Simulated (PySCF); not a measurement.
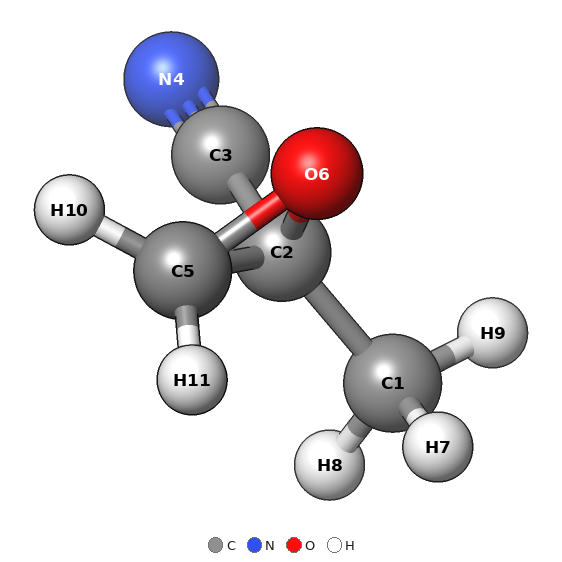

The computed structure is the end point of a GFN2-xTB optimisation. No frequency run is at hand to confirm it as a minimum. Properties computed with delta-SCF UKS SCAN, pcX-2 on the ionised atom, pcseg-1 elsewhere, spin-free X2C (PySCF 2.14.0).

Give the core-electron binding energies (to vacuum) of C1 1s, C2 1s, C3 1s, N4 1s, C5 1s, O6 1s.

```tsv
atom	level	binding energy (eV)
C1	1s	291.6
C2	1s	293.9
C3	1s	292.4
N4	1s	405.3
C5	1s	292.9
O6	1s	539.3
```

Time and hardware: the PySCF run behind this (11 atoms in its input) took 33 s (wall time) on one thread of Intel Xeon Platinum 8375C, with a peak memory of 0.53 GiB. The host was shared with other jobs.
